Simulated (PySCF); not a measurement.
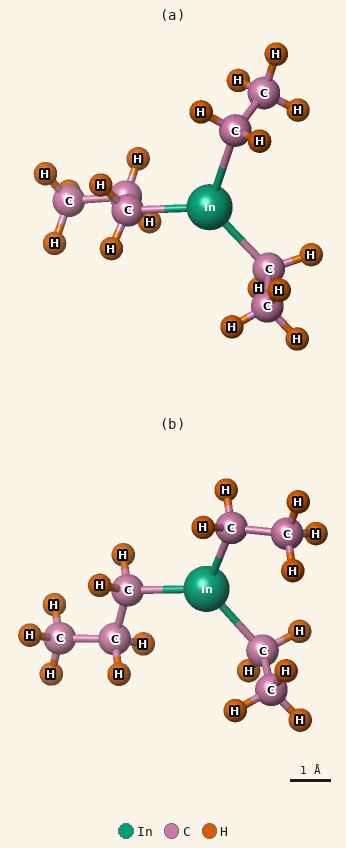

The structure of C7H17In before (top) and after (bottom) a relaxation, at one scale.

Style: ball-and-stick. Shown at a tilt.

The start comes from GFN2-xTB. Its atoms were then displaced at random by about 0.03 Å.

The calculation used PySCF, PBE0-D3(BJ)/def2-SVP geometry optimisation, gas phase. 

> Describe what moved and what it gained.

Over 36 geometry steps the energy falls by 24.7 kcal/mol. An H atom moves most after the best rigid fit: 2.63 Å. By element the largest moves are H 2.63 Å, C 1.61 Å, In 0.80 Å. Some distances before and after: C–In 2.403 → 2.189 Å, C–H 1.020 → 1.102 Å, C–H 1.043 → 1.105 Å, C–H 1.166 → 1.104 Å. Bond angles that change, for instance: In–C–H 115.9° → 107.5°, In–C–H 115.1° → 107.2°, H–C–H 115.0° → 107.2°. Among other motions, groups turn about C–In by about 85°, C–In by about 80°.

Time and hardware: the PBE0-D3(BJ)/def2-SVP geometry optimisation behind this (25 atoms in its input) needed 45 min (wall time) on one thread of AMD EPYC, with a peak memory of 0.97 GiB. The host was shared, so the time is rough.
